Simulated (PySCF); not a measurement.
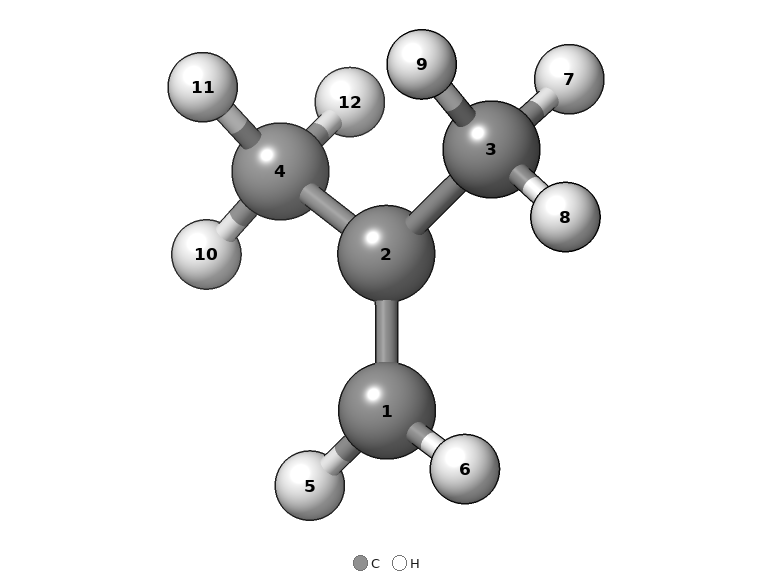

The atoms are numbered. Computed geometry: PBE0-D3(BJ)/def2-SVP optimisation. No frequency run is at hand to confirm it as a minimum.

List the bonds and their lengths.

```
  bond  length (Å)   order
 C1–C2       1.338  double
 C1–H5       1.094  single
 C1–H6       1.094  single
 C2–C3       1.500  single
 C2–C4       1.500  single
 C3–H7       1.103  single
 C3–H8       1.099  single
 C3–H9       1.103  single
C4–H10       1.099  single
C4–H11       1.103  single
C4–H12       1.103  single
```

Time and hardware: the PBE0-D3(BJ)/def2-SVP geometry optimisation behind this (12 atoms in its input) needed 6.5 s (wall time) on one thread (processor not recorded).
